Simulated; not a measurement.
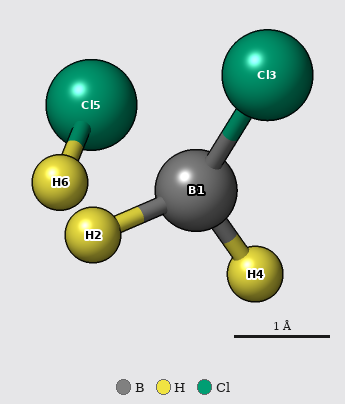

**Figure 1.** The structure as given in the input (ball-and-stick view, seen at a tilt; atoms are numbered from 1 in the order of the input).

Molecular dynamics, with input and output: BH3Cl2 (part 1 of 3)

The run: molecular dynamics of BH3Cl2. Method and program: RKS B3LYP-D4/def2-SVP.

It belongs to a series of runs on one base structure; here: dynamics from the highest image of the converged band. Figures and captions count atoms from 1; the log counts them from 0 in places.

**The input**
```yaml
crystal:
  periodic: [false, false, false]
  atoms:
    - { symbol: B, position_ang: [0.12583, 0.203213, 0.074758] }
    - { symbol: H, position_ang: [0.093237, -0.238257, 1.292341] }
    - { symbol: Cl, position_ang: [1.62832, -0.255998, -0.7362] }
    - { symbol: H, position_ang: [-0.946539, 0.07971, -0.437003] }
    - { symbol: Cl, position_ang: [0.179648, 2.229016, 0.75476] }
    - { symbol: H, position_ang: [0.157504, 0.834015, 1.406044] }
basis:
  gaussian: { orbitals: def2-SVP }
hamiltonian:
  xc: b3lyp
  dispersion: d4
md:
  timestep: 0.5
  n_steps: 200
  ensemble: nve
  temperature: 300.0
  initial_velocities: maxwell_boltzmann
  seed: 7241
```

Run on 1 thread of Arm Neoverse V1, 24 GiB of memory available, shared host.

Launch command:
```bash
dft run input.yaml --threads 1 --pin off --max-ram 2048MiB --backend cpu --events-out ev --progress --plain --runs-dir out
```

**The program's output**
```
Engine: dft, aarch64-unknown-linux-gnu
Functional definition: B3LYP
  parameter a0 = 0.2
  parameter ax = 0.72
  parameter ac = 0.81
  exchange = (1 - a0 - ax)*slater_x + ax*b88_x + a0*exact_x
  correlation = (1 - ac)*vwn_rpa_c + ac*lyp_c
672 factors; integrals over basis functions are off by at most 3.1e-4 eV
mean field evaluation 1: about -25762.1963 eV, gradient 1.4e1 eV
mean field evaluation 2: about -25762.2610 eV, gradient 1.4e1 eV
mean field evaluation 4: about -25762.8677 eV, gradient 5.5e-1 eV
mean field evaluation 8: about -25762.8908 eV, gradient 2.6e-2 eV
mean field -25762.89079894 eV, -946.7687741464 hartree, gradient 7.6e-5 eV, S^2 0.000000; 0 other end points of the search recorded, 0 dependent functions left out
the calculation of the forces begins
reference -25762.89099607 eV, -946.7687813908 hartree; 21, 21 occupied and 44, 44 virtual orbitals, 672 factors
md step     0: t =     0.00 fs  T =   300.0 K  F+E_penalty+E_count = -25763.07392390 eV  E_kin = 0.155112 eV  conserved = -25762.91881190 eV  (24 SCF iters)
these checks for a lower state are left out or cut short: starts, cluster_reference, orbital_swaps, neighbouring_geometries, increment
672 factors; integrals over basis functions are off by at most 3.0e-4 eV
mean field evaluation 16: about -25762.8665 eV, gradient 5.7e-1 eV
mean field -25762.88969682 eV, -946.7687336444 hartree, gradient 9.6e-6 eV, S^2 0.000000; 0 other end points of the search recorded, 0 dependent functions left out
the calculation of the forces begins
reference -25762.88989372 eV, -946.7687408804 hartree; 21, 21 occupied and 44, 44 virtual orbitals, 672 factors
md step     1: t =     0.50 fs  T =   297.3 K  F+E_penalty+E_count = -25763.07251295 eV  E_kin = 0.153704 eV  conserved = -25762.91880939 eV  (23 SCF iters, 3 dispersion substeps)
[... from here on the SCF iterations and repeated set-up lines of each step are left out, up to the last step ...]
md step     2: t =     1.00 fs  T =   289.1 K  F+E_penalty+E_count = -25763.06828651 eV  E_kin = 0.149501 eV  conserved = -25762.91878578 eV  (23 SCF iters, 3 dispersion substeps)
md step     3: t =     1.50 fs  T =   276.2 K  F+E_penalty+E_count = -25763.06157327 eV  E_kin = 0.142830 eV  conserved = -25762.91874305 eV  (23 SCF iters, 3 dispersion substeps)
md step     4: t =     2.00 fs  T =   259.8 K  F+E_penalty+E_count = -25763.05303255 eV  E_kin = 0.134345 eV  conserved = -25762.91868755 eV  (23 SCF iters, 3 dispersion substeps)
md step     5: t =     2.50 fs  T =   241.6 K  F+E_penalty+E_count = -25763.04353968 eV  E_kin = 0.124911 eV  conserved = -25762.91862854 eV  (23 SCF iters, 3 dispersion substeps)
md step     6: t =     3.00 fs  T =   223.3 K  F+E_penalty+E_count = -25763.03402941 eV  E_kin = 0.115453 eV  conserved = -25762.91857612 eV  (23 SCF iters, 3 dispersion substeps)
md step     7: t =     3.50 fs  T =   206.5 K  F+E_penalty+E_count = -25763.02533275 eV  E_kin = 0.106794 eV  conserved = -25762.91853896 eV  (23 SCF iters, 3 dispersion substeps)
md step     8: t =     4.00 fs  T =   192.5 K  F+E_penalty+E_count = -25763.01804109 eV  E_kin = 0.099519 eV  conserved = -25762.91852179 eV  (23 SCF iters, 3 dispersion substeps)
md step     9: t =     4.50 fs  T =   181.6 K  F+E_penalty+E_count = -25763.01242931 eV  E_kin = 0.093904 eV  conserved = -25762.91852504 eV  (23 SCF iters, 3 dispersion substeps)
md step    10: t =     5.00 fs  T =   173.9 K  F+E_penalty+E_count = -25763.00845154 eV  E_kin = 0.089907 eV  conserved = -25762.91854433 eV  (23 SCF iters, 3 dispersion substeps)
md step    11: t =     5.50 fs  T =   168.7 K  F+E_penalty+E_count = -25763.00580783 eV  E_kin = 0.087235 eV  conserved = -25762.91857240 eV  (23 SCF iters, 3 dispersion substeps)
md step    12: t =     6.00 fs  T =   165.3 K  F+E_penalty+E_count = -25763.00405669 eV  E_kin = 0.085456 eV  conserved = -25762.91860114 eV  (23 SCF iters, 3 dispersion substeps)
md step    13: t =     6.50 fs  T =   162.7 K  F+E_penalty+E_count = -25763.00274149 eV  E_kin = 0.084118 eV  conserved = -25762.91862371 eV  (22 SCF iters, 3 dispersion substeps)
md step    14: t =     7.00 fs  T =   160.3 K  F+E_penalty+E_count = -25763.00149852 eV  E_kin = 0.082863 eV  conserved = -25762.91863579 eV  (23 SCF iters, 3 dispersion substeps)
md step    15: t =     7.50 fs  T =   157.6 K  F+E_penalty+E_count = -25763.00012604 eV  E_kin = 0.081490 eV  conserved = -25762.91863583 eV  (23 SCF iters, 3 dispersion substeps)
md step    16: t =     8.00 fs  T =   154.7 K  F+E_penalty+E_count = -25762.99860987 eV  E_kin = 0.079984 eV  conserved = -25762.91862557 eV  (23 SCF iters, 3 dispersion substeps)
md step    17: t =     8.50 fs  T =   151.8 K  F+E_penalty+E_count = -25762.99710958 eV  E_kin = 0.078502 eV  conserved = -25762.91860765 eV  (23 SCF iters, 3 dispersion substeps)
md step    18: t =     9.00 fs  T =   149.6 K  F+E_penalty+E_count = -25762.99592649 eV  E_kin = 0.077341 eV  conserved = -25762.91858563 eV  (23 SCF iters, 3 dispersion substeps)
md step    19: t =     9.50 fs  T =   148.7 K  F+E_penalty+E_count = -25762.99545805 eV  E_kin = 0.076895 eV  conserved = -25762.91856323 eV  (23 SCF iters, 3 dispersion substeps)
md step    20: t =    10.00 fs  T =   150.0 K  F+E_penalty+E_count = -25762.99610949 eV  E_kin = 0.077565 eV  conserved = -25762.91854482 eV  (25 SCF iters, 3 dispersion substeps)
md step    21: t =    10.50 fs  T =   153.9 K  F+E_penalty+E_count = -25762.99811627 eV  E_kin = 0.079585 eV  conserved = -25762.91853146 eV  (23 SCF iters, 3 dispersion substeps)
md step    22: t =    11.00 fs  T =   160.5 K  F+E_penalty+E_count = -25763.00147944 eV  E_kin = 0.082961 eV  conserved = -25762.91851861 eV  (23 SCF iters, 3 dispersion substeps)
md step    23: t =    11.50 fs  T =   169.7 K  F+E_penalty+E_count = -25763.00623142 eV  E_kin = 0.087727 eV  conserved = -25762.91850448 eV  (23 SCF iters, 3 dispersion substeps)
md step    24: t =    12.00 fs  T =   182.0 K  F+E_penalty+E_count = -25763.01258547 eV  E_kin = 0.094095 eV  conserved = -25762.91849085 eV  (23 SCF iters, 3 dispersion substeps)
md step    25: t =    12.50 fs  T =   197.9 K  F+E_penalty+E_count = -25763.02080800 eV  E_kin = 0.102329 eV  conserved = -25762.91847900 eV  (29 SCF iters, 3 dispersion substeps)
md step    26: t =    13.00 fs  T =   217.9 K  F+E_penalty+E_count = -25763.03112223 eV  E_kin = 0.112652 eV  conserved = -25762.91847021 eV  (29 SCF iters, 3 dispersion substeps)
md step    27: t =    13.50 fs  T =   242.2 K  F+E_penalty+E_count = -25763.04368666 eV  E_kin = 0.125220 eV  conserved = -25762.91846644 eV  (29 SCF iters, 3 dispersion substeps)
md step    28: t =    14.00 fs  T =   271.0 K  F+E_penalty+E_count = -25763.05857665 eV  E_kin = 0.140105 eV  conserved = -25762.91847176 eV  (29 SCF iters, 3 dispersion substeps)
md step    29: t =    14.50 fs  T =   304.1 K  F+E_penalty+E_count = -25763.07573744 eV  E_kin = 0.157246 eV  conserved = -25762.91849176 eV  (29 SCF iters, 3 dispersion substeps)
md step    30: t =    15.00 fs  T =   341.1 K  F+E_penalty+E_count = -25763.09491114 eV  E_kin = 0.176378 eV  conserved = -25762.91853304 eV  (29 SCF iters, 3 dispersion substeps)
md step    31: t =    15.50 fs  T =   380.9 K  F+E_penalty+E_count = -25763.11554871 eV  E_kin = 0.196947 eV  conserved = -25762.91860181 eV  (29 SCF iters, 3 dispersion substeps)
md step    32: t =    16.00 fs  T =   421.7 K  F+E_penalty+E_count = -25763.13672925 eV  E_kin = 0.218027 eV  conserved = -25762.91870213 eV  (29 SCF iters, 3 dispersion substeps)
md step    33: t =    16.50 fs  T =   460.9 K  F+E_penalty+E_count = -25763.15712088 eV  E_kin = 0.238289 eV  conserved = -25762.91883161 eV  (29 SCF iters, 3 dispersion substeps)
md step    34: t =    17.00 fs  T =   495.3 K  F+E_penalty+E_count = -25763.17504085 eV  E_kin = 0.256065 eV  conserved = -25762.91897596 eV  (29 SCF iters, 3 dispersion substeps)
md step    35: t =    17.50 fs  T =   521.4 K  F+E_penalty+E_count = -25763.18869172 eV  E_kin = 0.269588 eV  conserved = -25762.91910388 eV  (28 SCF iters, 3 dispersion substeps)
md step    36: t =    18.00 fs  T =   536.7 K  F+E_penalty+E_count = -25763.19664397 eV  E_kin = 0.277478 eV  conserved = -25762.91916626 eV  (28 SCF iters, 3 dispersion substeps)
md step    37: t =    18.50 fs  T =   540.5 K  F+E_penalty+E_count = -25763.19855764 eV  E_kin = 0.279450 eV  conserved = -25762.91910739 eV  (27 SCF iters, 3 dispersion substeps)
md step    38: t =    19.00 fs  T =   535.8 K  F+E_penalty+E_count = -25763.19594986 eV  E_kin = 0.277053 eV  conserved = -25762.91889683 eV  (27 SCF iters, 3 dispersion substeps)
md step    39: t =    19.50 fs  T =   529.9 K  F+E_penalty+E_count = -25763.19254956 eV  E_kin = 0.273981 eV  conserved = -25762.91856846 eV  (25 SCF iters, 3 dispersion substeps)
md step    40: t =    20.00 fs  T =   532.7 K  F+E_penalty+E_count = -25763.19367631 eV  E_kin = 0.275435 eV  conserved = -25762.91824145 eV  (28 SCF iters, 3 dispersion substeps)
md step    41: t =    20.50 fs  T =   553.8 K  F+E_penalty+E_count = -25763.20440866 eV  E_kin = 0.286328 eV  conserved = -25762.91808065 eV  (27 SCF iters, 3 dispersion substeps)
md step    42: t =    21.00 fs  T =   597.6 K  F+E_penalty+E_count = -25763.22716148 eV  E_kin = 0.308961 eV  conserved = -25762.91820071 eV  (28 SCF iters, 3 dispersion substeps)
md step    43: t =    21.50 fs  T =   660.4 K  F+E_penalty+E_count = -25763.26005638 eV  E_kin = 0.341475 eV  conserved = -25762.91858176 eV  (28 SCF iters, 3 dispersion substeps)
md step    44: t =    22.00 fs  T =   731.5 K  F+E_penalty+E_count = -25763.29726805 eV  E_kin = 0.378195 eV  conserved = -25762.91907331 eV  (28 SCF iters, 3 dispersion substeps)
md step    45: t =    22.50 fs  T =   796.4 K  F+E_penalty+E_count = -25763.33127377 eV  E_kin = 0.411787 eV  conserved = -25762.91948627 eV  (28 SCF iters, 3 dispersion substeps)
md step    46: t =    23.00 fs  T =   843.3 K  F+E_penalty+E_count = -25763.35569357 eV  E_kin = 0.436001 eV  conserved = -25762.91969235 eV  (28 SCF iters, 3 dispersion substeps)
md step    47: t =    23.50 fs  T =   865.7 K  F+E_penalty+E_count = -25763.36726728 eV  E_kin = 0.447603 eV  conserved = -25762.91966419 eV  (28 SCF iters, 3 dispersion substeps)
md step    48: t =    24.00 fs  T =   864.3 K  F+E_penalty+E_count = -25763.36634558 eV  E_kin = 0.446893 eV  conserved = -25762.91945224 eV  (28 SCF iters, 3 dispersion substeps)
md step    49: t =    24.50 fs  T =   845.3 K  F+E_penalty+E_count = -25763.35618227 eV  E_kin = 0.437043 eV  conserved = -25762.91913928 eV  (28 SCF iters, 3 dispersion substeps)
md step    50: t =    25.00 fs  T =   817.9 K  F+E_penalty+E_count = -25763.34168413 eV  E_kin = 0.422879 eV  conserved = -25762.91880515 eV  (28 SCF iters, 3 dispersion substeps)
md step    51: t =    25.50 fs  T =   792.3 K  F+E_penalty+E_count = -25763.32815901 eV  E_kin = 0.409648 eV  conserved = -25762.91851146 eV  (28 SCF iters, 3 dispersion substeps)
md step    52: t =    26.00 fs  T =   777.5 K  F+E_penalty+E_count = -25763.32031906 eV  E_kin = 0.402020 eV  conserved = -25762.91829939 eV  (28 SCF iters, 3 dispersion substeps)
md step    53: t =    26.50 fs  T =   780.2 K  F+E_penalty+E_count = -25763.32158912 eV  E_kin = 0.403395 eV  conserved = -25762.91819441 eV  (28 SCF iters, 3 dispersion substeps)
md step    54: t =    27.00 fs  T =   803.5 K  F+E_penalty+E_count = -25763.33367333 eV  E_kin = 0.415463 eV  conserved = -25762.91820988 eV  (27 SCF iters, 3 dispersion substeps)
md step    55: t =    27.50 fs  T =   847.1 K  F+E_penalty+E_count = -25763.35632900 eV  E_kin = 0.437981 eV  conserved = -25762.91834807 eV  (27 SCF iters, 3 dispersion substeps)
md step    56: t =    28.00 fs  T =   906.6 K  F+E_penalty+E_count = -25763.38733436 eV  E_kin = 0.468737 eV  conserved = -25762.91859714 eV  (27 SCF iters, 3 dispersion substeps)
md step    57: t =    28.50 fs  T =   974.3 K  F+E_penalty+E_count = -25763.42269851 eV  E_kin = 0.503774 eV  conserved = -25762.91892422 eV  (25 SCF iters, 3 dispersion substeps)
md step    58: t =    29.00 fs  T =  1040.4 K  F+E_penalty+E_count = -25763.45720935 eV  E_kin = 0.537940 eV  conserved = -25762.91926923 eV  (28 SCF iters, 3 dispersion substeps)
md step    59: t =    29.50 fs  T =  1094.4 K  F+E_penalty+E_count = -25763.48540503 eV  E_kin = 0.565862 eV  conserved = -25762.91954344 eV  (28 SCF iters, 3 dispersion substeps)
md step    60: t =    30.00 fs  T =  1128.2 K  F+E_penalty+E_count = -25763.50296393 eV  E_kin = 0.583321 eV  conserved = -25762.91964338 eV  (28 SCF iters, 3 dispersion substeps)
md step    61: t =    30.50 fs  T =  1138.8 K  F+E_penalty+E_count = -25763.50828196 eV  E_kin = 0.588795 eV  conserved = -25762.91948724 eV  (28 SCF iters, 3 dispersion substeps)
md step    62: t =    31.00 fs  T =  1130.6 K  F+E_penalty+E_count = -25763.50365653 eV  E_kin = 0.584582 eV  conserved = -25762.91907458 eV  (28 SCF iters, 3 dispersion substeps)
md step    63: t =    31.50 fs  T =  1115.3 K  F+E_penalty+E_count = -25763.49520630 eV  E_kin = 0.576672 eV  conserved = -25762.91853466 eV  (28 SCF iters, 3 dispersion substeps)
md step    64: t =    32.00 fs  T =  1107.8 K  F+E_penalty+E_count = -25763.49089547 eV  E_kin = 0.572795 eV  conserved = -25762.91810000 eV  (28 SCF iters, 3 dispersion substeps)
md step    65: t =    32.50 fs  T =  1120.1 K  F+E_penalty+E_count = -25763.49710447 eV  E_kin = 0.579117 eV  conserved = -25762.91798701 eV  (27 SCF iters, 3 dispersion substeps)
md step    66: t =    33.00 fs  T =  1155.1 K  F+E_penalty+E_count = -25763.51548632 eV  E_kin = 0.597230 eV  conserved = -25762.91825631 eV  (28 SCF iters, 3 dispersion substeps)
md step    67: t =    33.50 fs  T =  1205.5 K  F+E_penalty+E_count = -25763.54208990 eV  E_kin = 0.623318 eV  conserved = -25762.91877235 eV  (28 SCF iters, 3 dispersion substeps)
md step    68: t =    34.00 fs  T =  1257.2 K  F+E_penalty+E_count = -25763.56931752 eV  E_kin = 0.650018 eV  conserved = -25762.91929950 eV  (28 SCF iters, 3 dispersion substeps)
md step    69: t =    34.50 fs  T =  1295.3 K  F+E_penalty+E_count = -25763.58937090 eV  E_kin = 0.669728 eV  conserved = -25762.91964328 eV  (28 SCF iters, 3 dispersion substeps)
md step    70: t =    35.00 fs  T =  1310.2 K  F+E_penalty+E_count = -25763.59716115 eV  E_kin = 0.677433 eV  conserved = -25762.91972861 eV  (28 SCF iters, 3 dispersion substeps)
md step    71: t =    35.50 fs  T =  1299.5 K  F+E_penalty+E_count = -25763.59150683 eV  E_kin = 0.671919 eV  conserved = -25762.91958824 eV  (28 SCF iters, 3 dispersion substeps)
md step    72: t =    36.00 fs  T =  1267.6 K  F+E_penalty+E_count = -25763.57471582 eV  E_kin = 0.655409 eV  conserved = -25762.91930730 eV  (28 SCF iters, 3 dispersion substeps)
md step    73: t =    36.50 fs  T =  1223.0 K  F+E_penalty+E_count = -25763.55131870 eV  E_kin = 0.632342 eV  conserved = -25762.91897654 eV  (28 SCF iters, 3 dispersion substeps)
md step    74: t =    37.00 fs  T =  1175.9 K  F+E_penalty+E_count = -25763.52667001 eV  E_kin = 0.608003 eV  conserved = -25762.91866691 eV  (28 SCF iters, 3 dispersion substeps)
md step    75: t =    37.50 fs  T =  1136.0 K  F+E_penalty+E_count = -25763.50580861 eV  E_kin = 0.587383 eV  conserved = -25762.91842580 eV  (26 SCF iters, 3 dispersion substeps)
md step    76: t =    38.00 fs  T =  1110.9 K  F+E_penalty+E_count = -25763.49266978 eV  E_kin = 0.574388 eV  conserved = -25762.91828179 eV  (28 SCF iters, 3 dispersion substeps)
md step    77: t =    38.50 fs  T =  1105.0 K  F+E_penalty+E_count = -25763.48959865 eV  E_kin = 0.571349 eV  conserved = -25762.91825002 eV  (28 SCF iters, 3 dispersion substeps)
md step    78: t =    39.00 fs  T =  1119.4 K  F+E_penalty+E_count = -25763.49708640 eV  E_kin = 0.578750 eV  conserved = -25762.91833640 eV  (28 SCF iters, 3 dispersion substeps)
md step    79: t =    39.50 fs  T =  1151.1 K  F+E_penalty+E_count = -25763.51367869 eV  E_kin = 0.595142 eV  conserved = -25762.91853624 eV  (28 SCF iters, 3 dispersion substeps)
md step    80: t =    40.00 fs  T =  1193.8 K  F+E_penalty+E_count = -25763.53606970 eV  E_kin = 0.617240 eV  conserved = -25762.91883013 eV  (28 SCF iters, 3 dispersion substeps)
md step    81: t =    40.50 fs  T =  1238.3 K  F+E_penalty+E_count = -25763.55945114 eV  E_kin = 0.640276 eV  conserved = -25762.91917563 eV  (28 SCF iters, 3 dispersion substeps)
md step    82: t =    41.00 fs  T =  1274.0 K  F+E_penalty+E_count = -25763.57822848 eV  E_kin = 0.658728 eV  conserved = -25762.91950077 eV  (28 SCF iters, 3 dispersion substeps)
md step    83: t =    41.50 fs  T =  1291.0 K  F+E_penalty+E_count = -25763.58718720 eV  E_kin = 0.667481 eV  conserved = -25762.91970571 eV  (28 SCF iters, 3 dispersion substeps)
md step    84: t =    42.00 fs  T =  1283.0 K  F+E_penalty+E_count = -25763.58304418 eV  E_kin = 0.663356 eV  conserved = -25762.91968802 eV  (28 SCF iters, 3 dispersion substeps)
md step    85: t =    42.50 fs  T =  1250.6 K  F+E_penalty+E_count = -25763.56598149 eV  E_kin = 0.646586 eV  conserved = -25762.91939524 eV  (28 SCF iters, 3 dispersion substeps)
md step    86: t =    43.00 fs  T =  1202.0 K  F+E_penalty+E_count = -25763.54037208 eV  E_kin = 0.621487 eV  conserved = -25762.91888499 eV  (28 SCF iters, 3 dispersion substeps)
md step    87: t =    43.50 fs  T =  1151.7 K  F+E_penalty+E_count = -25763.51384086 eV  E_kin = 0.595498 eV  conserved = -25762.91834297 eV  (28 SCF iters, 3 dispersion substeps)
```

Timing: the B3LYP-D4/def2-SVP dynamics run behind this (6 atoms in its input) took 6.4 min on one thread of Arm Neoverse V1. The machine was shared, so the time is rough. The program was a development build.
